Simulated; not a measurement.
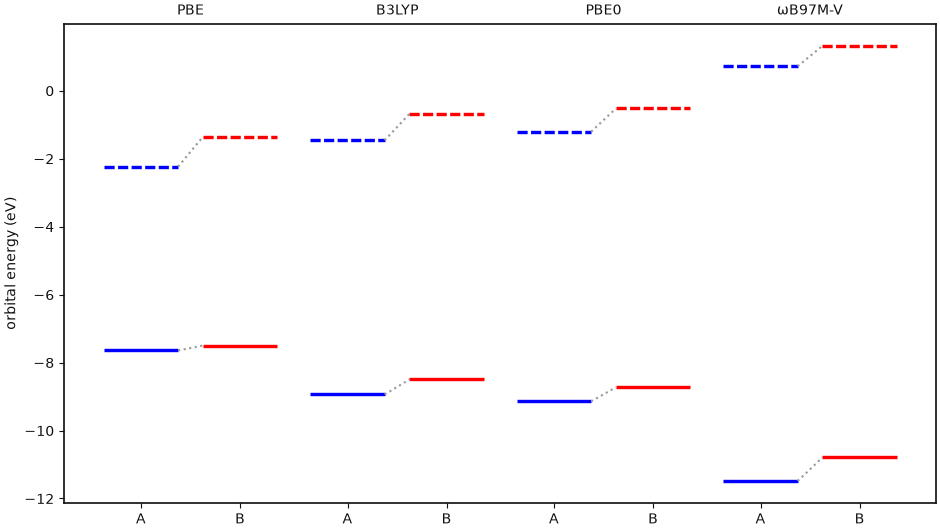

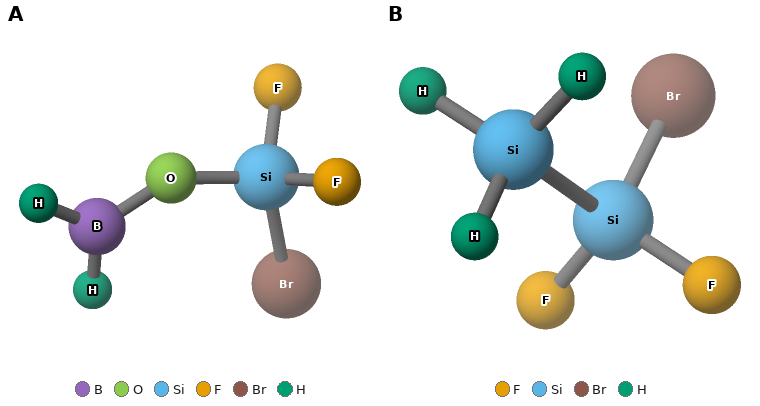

One change: A, BSiH₂OBrF₂ (SMILES BO[Si](F)(F)Br), becomes B, Si₂H₃BrF₂ (SMILES F[Si](F)([SiH3])Br). BH₂O (bound through O) on Si is replaced by SiH₃. HOMO (solid) and LUMO (dashed) computed in def2-TZVPP at PBE0-D4/def2-TZVP geometries, both minima by their frequencies, gas phase. Empty levels above zero depend strongly on the basis.

> What does the change do to HOMO and LUMO?

PBE: the HOMO rises by 0.14 eV, the LUMO rises by 0.88 eV, and the separation goes from 5.41 to 6.14 eV. B3LYP: the HOMO rises by 0.44 eV, the LUMO rises by 0.78 eV, and the separation goes from 7.48 to 7.82 eV. PBE0: the HOMO rises by 0.41 eV, the LUMO rises by 0.69 eV, and the separation goes from 7.93 to 8.21 eV. ωB97M-V: the HOMO rises by 0.69 eV, the LUMO rises by 0.60 eV, and the separation goes from 12.21 to 12.11 eV.

> Do the functionals agree on the effect?

They agree on the direction for both levels; the HOMO shift lies between 0.14 and 0.69 eV and the LUMO shift between 0.60 and 0.88 eV, while the separations themselves differ by up to 6.8 eV between functionals.

Caveats: one conformer of each flexible molecule.
